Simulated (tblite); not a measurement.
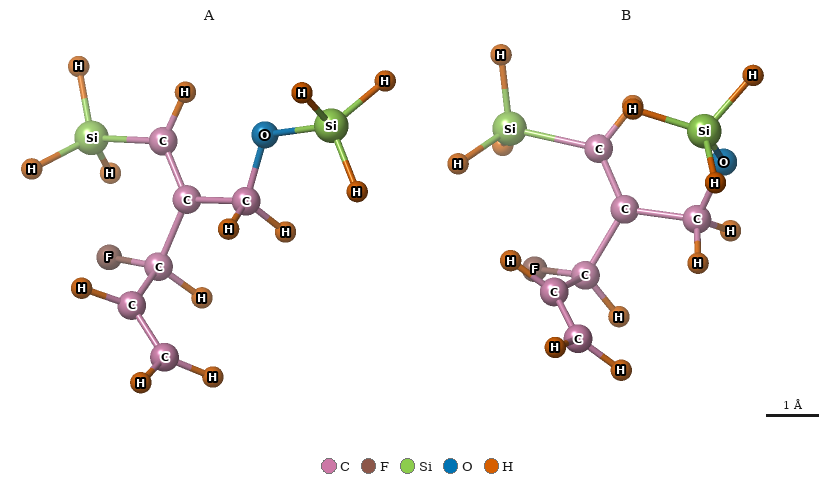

Two geometries of C6H13FOSi2, drawn at one scale. One is the start of a relaxation, the other its converged end. The picture is a ball-and-stick view, seen from a free direction.

Theory: GFN2-xTB geometry optimisation, gas phase in tblite. 

Question: Which of the two is the end point?

Answer: Structure B is the relaxed one. An H atom moves most after the best rigid fit: 2.03 Å. Largest moves by element: H 2.03 Å, C 1.08 Å, O 1.04 Å, Si 0.87 Å, F 0.29 Å. Some distances before and after: F–Si 2.388 → 2.805 Å, O–Si 1.700 → 1.622 Å, C–Si 1.837 → 1.884 Å, C–H 1.123 → 1.080 Å. Among the angles between lasting bonds that change: O–Si–H 114.2° → 98.3°, C–O–Si 114.0° → 128.5°, O–Si–H 105.4° → 113.0°. Groups turn about C–O by about 105°, O–Si by about 50°, C–C by about 25°. Over 266 geometry steps the energy falls by 81.9 kJ/mol.

The GFN2-xTB geometry optimisation behind this (23 atoms in its input) took 5.2 s on one thread of Arm Neoverse N1, with a peak memory of 0.18 GiB. The host was shared, so the time is rough.
